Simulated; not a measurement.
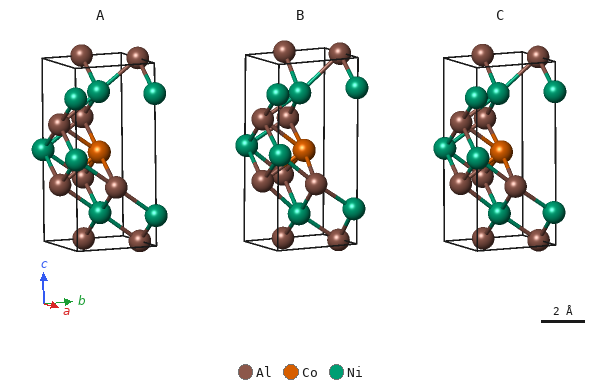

3 geometries from one relaxation of a crystal of Al₆CoNi₅ (a generated structure, set up in P1) (coarse preliminary run), in shuffled order. Style: ball-and-stick. Shown: the cell of the calculation, slightly off an axis.

The calculation used DFT PBE, scalar-relativistic, plane waves, PAW. Set-up: plane-wave cutoff 420 eV; k-point mesh 6 × 6 × 4; occupations gaussian; smearing width 0.2 eV; no spin polarisation; cell and atoms relaxed; force threshold 0.025 eV/Å; at most 60 steps.

Order the frames from highest to lowest energy.

B, C, A. They are steps 0, 1, 4, at +111 meV per atom, +32.5 meV per atom relative to the last. The atom that moves furthest relative to the cell is a Ni atom (0.25 Å along [1 2 3]). By element the largest moves are Ni 0.25 Å, Al 0.24 Å, Co 0.16 Å. The drawn cell changes as follows: a 4.164 → 4.065 Å (−2.4 %), b 4.082 → 4.064 Å (−0.4 %), c 8.910 → 8.746 Å (−1.8 %), α 88.1° → 90.0°, β 88.9° → 90.0°, γ 91.0° → 90.0°; the volume changes by −4.5 %. Among the contacts that change: Al–Ni 2.833 → 2.496 Å, Al–Ni 2.835 → 2.515 Å, Al–Ni 2.202 → 2.496 Å, Al–Ni 2.753 → 2.492 Å. The space group (tolerance 0.01 Å) goes from P1 (No. 1) to P4/mmm (No. 123). Over 3 accepted moves (4 points after the start) the energy falls by 111 meV per atom. The largest force component goes from 1.6 to 0.0043 eV/Å. The pressure goes from −2.79 to −0.03 GPa. At 1 point the geometry stayed and the basis and grid were re-selected for the new cell (energy shift of 0.2 meV per atom at most each time). The run took 3.8 min on 4 threads of Intel(R) Xeon(R) Processor @ 2.50GHz (Skylake/Cascade Lake), on a shared host, peak memory 1 GiB.

Limits of the set-up: an element that often carries a moment was run without spin polarisation.
